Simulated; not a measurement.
Cl2GeH2O2···HCl

```xyz
9

Ge   -0.4909   -0.2296   -0.7348
Cl    0.3256    0.1749    2.9160
O     1.1296   -0.4926   -0.1769
H     1.2313   -0.2410    0.7585
Cl   -0.8634    1.7637   -1.4055
Cl   -0.9033   -1.5726   -2.3257
O    -1.5714   -0.5407    0.6452
H    -2.4825   -0.2523    0.5055
H    -0.6912   -0.1916    2.1703
```

Theory: RKS PBE0/def2-SVP.

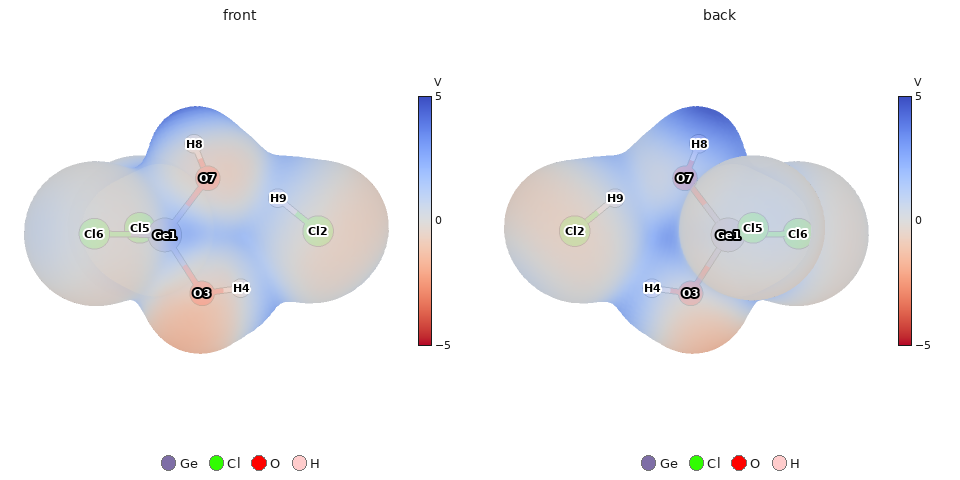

Figure 1. The molecular electrostatic potential painted on the density surface at 0.004 e/bohr³, seen from the front and from behind; the colour scale runs from red (negative) to blue (positive).

**Describe the electrostatic potential map.**

The most negative region (about −1.4 V) lies over O3, the most positive (about +4.1 V) over H8. Cl5 shows a σ-hole: about +0.6 V at the tip opposite its bond, against about 0.0 V on its flanks. Cl6 shows a σ-hole: about +0.6 V at the tip opposite its bond, against about −0.1 V on its flanks. O3 is a likely acceptor of a hydrogen bond.

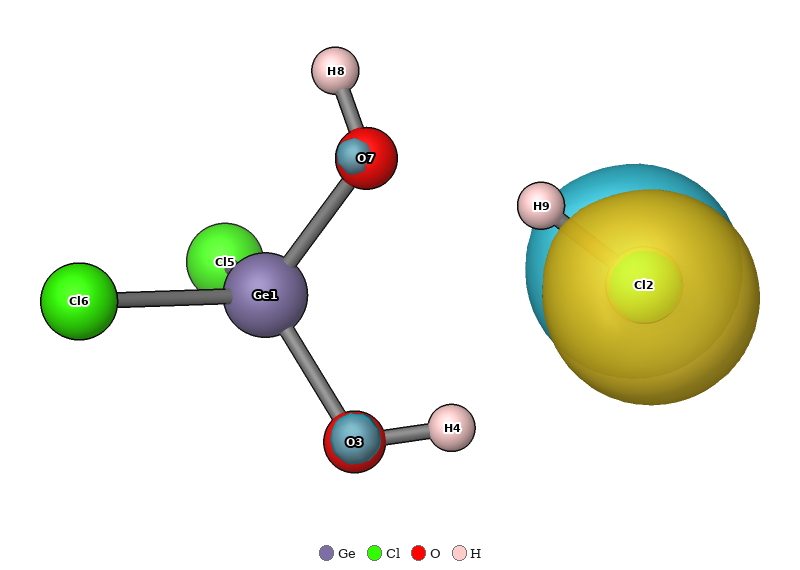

Figure 2. The HOMO at ±0.15 Å⁻³ᐟ² (yellow and cyan are the two phases), seen across its widest extent.

**What is the character of this orbital?**

By Hirshfeld shares it lies mainly on Cl2 (about 95 %); largely a lone pair of Cl2. Its energy is −9.16 eV.

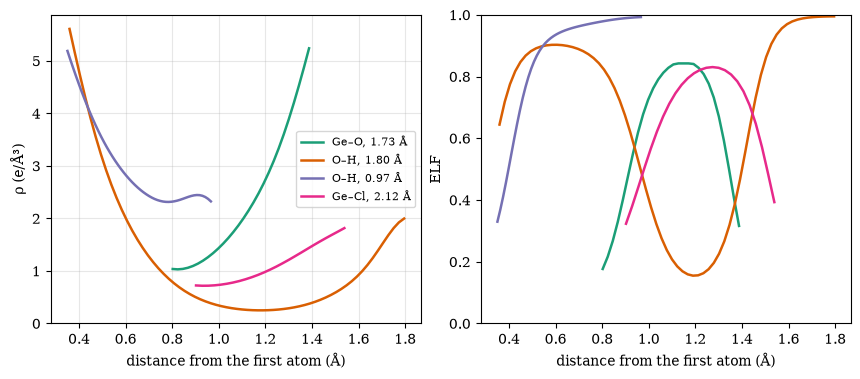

Figure 3. Electron density and ELF along straight lines between neighbouring atoms. The curves leave out the atomic cores.

**What can be read from the curves?**

Ge–O (1.73 Å): the density is about 1.1 e/Å³ at the midpoint; the ELF peaks at about 0.85 in the valence shell of O, 0.6 Å from its nucleus, and is about 0.35 at the midpoint.
O7···H9 (1.80 Å): the density falls to about 0.25 e/Å³ on the way; the ELF dips to about 0.15 between them.
O–H (0.97 Å): ρ at the midpoint is about 3.7 e/Å³; the ELF climbs to about 1 towards the hydrogen, as it does in any bond to H (an ordinary covalent bond to hydrogen).
Ge–Cl (2.12 Å): the density is about 0.78 e/Å³ at the midpoint; the ELF peaks at about 0.85 in the valence shell of Cl, 0.8 Å from its nucleus, and is about 0.65 at the midpoint.

The PBE0/def2-SVP relaxation behind this (9 atoms in its input) needed 42 s on 4 threads of Arm Neoverse V1, with a peak memory of 0.38 GiB. Launch command: `dft run input.yaml --threads 4 --pin off --max-ram 5120MiB --backend cpu --events-out ev --progress --plain --runs-dir out`. The host was shared, so the time is rough. The program was a development build.
